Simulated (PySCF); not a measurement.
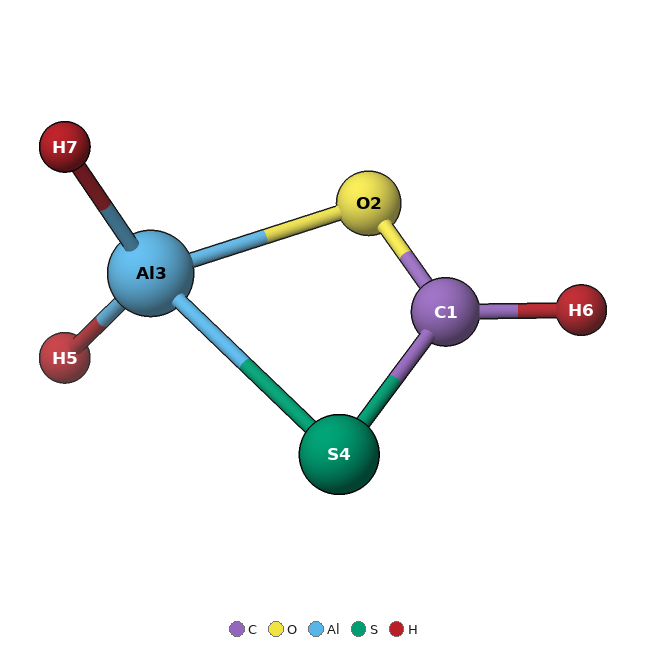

The atoms are numbered. The geometry was computed by an optimisation with PBE0-D4/def2-TZVP. No frequency run is at hand to confirm it as a minimum.

Give the bond lengths.

| bond | length (Å) |
| --- | --- |
| C1–O2 | 1.263 |
| C1–S4 | 1.681 |
| C1–H6 | 1.094 |
| O2–Al3 | 1.896 |
| Al3–S4 | 2.383 |
| Al3–H5 | 1.580 |
| Al3–H7 | 1.580 |

The PBE0-D4/def2-TZVP run behind this (7 atoms in its input) took 51 s of wall time on 2 threads of AMD EPYC 7B13. The host was shared, so the time is rough.
